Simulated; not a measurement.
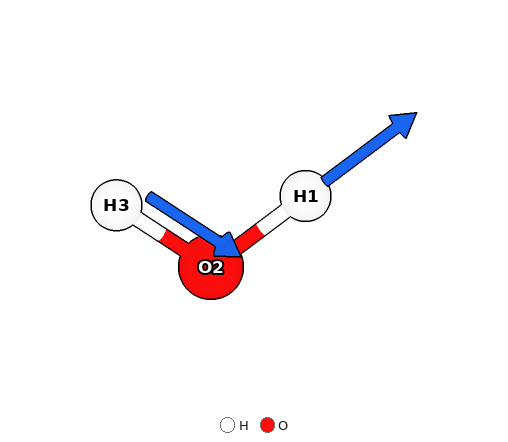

The arrows show one normal mode. Harmonic vibrations computed with RKS PBE0-D4/def2-TZVP at a stationary point of the same level.

> What kind of motion is it?

Mostly out-of-phase stretching of 2 O–H bonds.

> At what wavenumber does it lie?

3959 cm⁻¹; it is mode 3 of 3 counted from the lowest.

Timing: the PBE0-D4/def2-TZVP vibrational analysis behind this (3 atoms in its input) took 1.4 s of wall time on 4 threads of AMD EPYC 7R13. The host was shared, so the time is rough. The program was a development build.
